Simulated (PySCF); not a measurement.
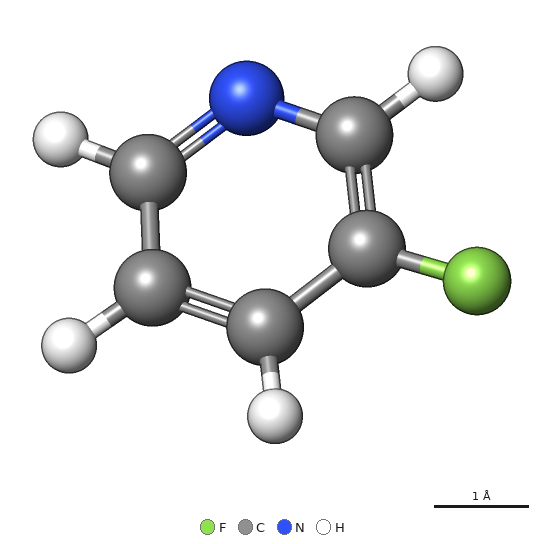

Ball-and-stick drawing of a structure. Double and triple bonds are drawn as two and three sticks.

What does the picture show?

The molecule is C5H4FN. As SMILES it reads `Fc1cccnc1`. Independent rings (smallest set): 1 of 6 members, 1 of them aromatic. Among its groups: C–F bond. This geometry has Cs symmetry. All atoms lie on one plane. Coordination: 5 C trigonal planar; 1 N bent.

More results for the same structure follow; atom numbers are the same in all pictures, views and colours differ. Computed geometry: PBE0-D3(BJ)/def2-SVP optimisation. No frequency run is at hand to confirm it as a minimum.

Geometry

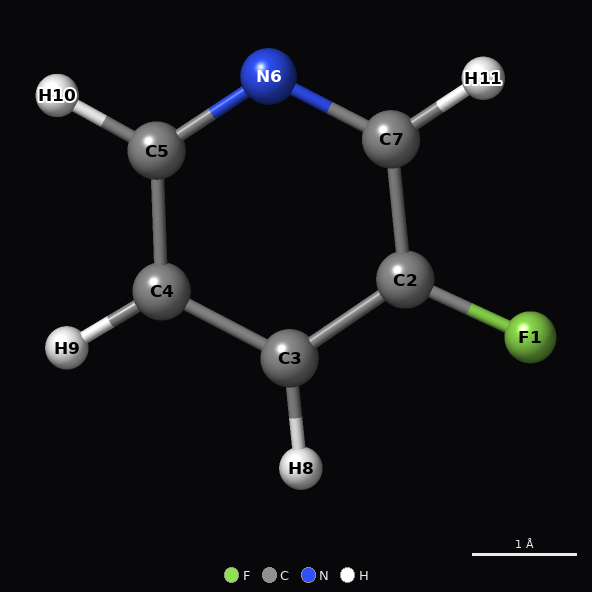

Atoms carry their numbers in the input. No frequency run is at hand to confirm it as a minimum.

Estimate the angles F1–C2–C7, C2–C3–C4, C2–C3–H8, C2–C7–N6, C2–C7–H11, C3–C2–C7, C3–C4–C5, C3–C4–H9, C4–C3–H8, C4–C5–N6, N6–C5–H10, N6–C7–H11.

| angle | degrees |
| --- | --- |
| F1–C2–C7 | 119.6 |
| C2–C3–C4 | 117.3 |
| C2–C3–H8 | 120.1 |
| C2–C7–N6 | 122.1 |
| C2–C7–H11 | 119.5 |
| C3–C2–C7 | 120.2 |
| C3–C4–C5 | 118.8 |
| C3–C4–H9 | 120.7 |
| C4–C3–H8 | 122.6 |
| C4–C5–N6 | 123.1 |
| N6–C5–H10 | 116.6 |
| N6–C7–H11 | 118.5 |

NMR shielding

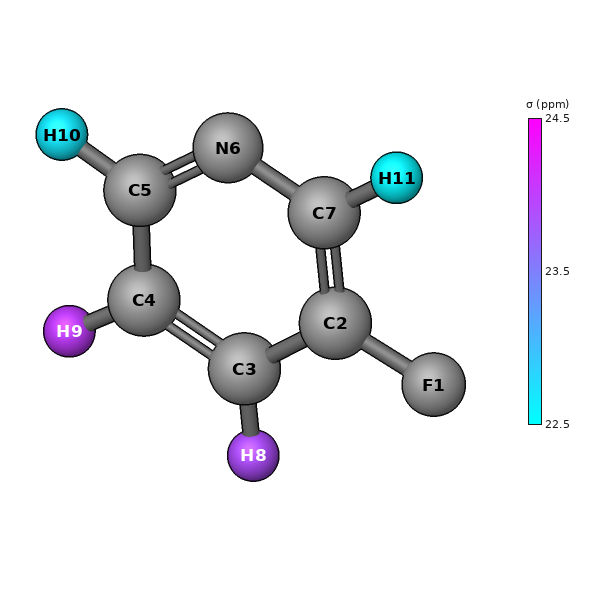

Atoms are coloured by their isotropic NMR shieldings (H only, the others grey). No frequency run is at hand to confirm it as a minimum. Properties computed with GIAO PBE0/pcSseg-1 NMR shielding, non-relativistic, gas phase (PySCF 2.14.0).

Which H atom is the most shielded (lowest chemical shift)?

H9 (24.02 ppm).

Which H atom is the least shielded (highest chemical shift)?

H11 (22.57 ppm).

How wide is the range of H shifts?

1.45 ppm.

Give the isotropic NMR shieldings of the H atoms atom by atom.

```
atom  σ (ppm)
  H8    23.88
  H9    24.02
 H10    22.66
 H11    22.57
```

Electronic properties

No frequency run is at hand to confirm it as a minimum. Properties computed with B3LYP/pcJ-1, gas phase (PySCF 2.14.0).

What does the calculation give?

- dipole moment: 2.05 D
- HOMO energy (Kohn–Sham orbital): −7.43 eV
- LUMO energy (Kohn–Sham orbital): −1.30 eV
- HOMO–LUMO gap: 6.13 eV

Charges

The questions are on Mulliken charges. No frequency run is at hand to confirm it as a minimum. Properties computed with PBE0/pcSseg-1, gas phase (PySCF 2.14.0).

List the Mulliken charges.

```tsv
atom	value (e)
F1	−0.26
C2	0.22
C3	−0.09
C4	−0.17
C5	0.14
N6	−0.41
C7	0.09
H8	0.13
H9	0.11
H10	0.12
H11	0.13
```

Spin–spin coupling

No frequency run is at hand to confirm it as a minimum. Method: B3LYP/pcJ-1 indirect spin-spin coupling, non-relativistic, gas phase (PySCF 2.14.0). Isotopes: 13C, 19F, 1H, 15N.

Give the spin–spin coupling constants of these pairs, with the number of bonds between them: F1/C2, F1/C7, F1/C3, C2/N6, C4/N6, N6/H10, N6/H11, F1/C4, F1/H8, F1/N6, C3/N6, N6/H9.

| pair | bonds apart | J (Hz) |
| --- | --- | --- |
| F1, C2 | 1 | −328.3 |
| F1, C7 | 2 | 18.8 |
| F1, C3 | 2 | 15.0 |
| C2, N6 | 2 | 3.8 |
| C4, N6 | 2 | 2.9 |
| N6, H10 | 2 | −13.2 |
| N6, H11 | 2 | −12.3 |
| F1, C4 | 3 | 0.5 |
| F1, H8 | 3 | 8.6 |
| F1, N6 | 3 | 5.1 |
| C3, N6 | 3 | −3.5 |
| N6, H9 | 3 | −1.4 |

Density functionals are unreliable for couplings to fluorine, so those rows may be far off.

Mulliken values depend strongly on the basis set and can even reverse the polarity of a bond.

Wall time of the runs with 11 atoms in the input: PBE0/pcSseg-1 NMR shielding, 14 s; B3LYP/pcJ-1 indirect spin-spin coupling, 32 s; PBE0-D3(BJ)/def2-SVP geometry optimisation, 59 s. They ran on one thread (processor not recorded). This isn't a like-for-like benchmark.
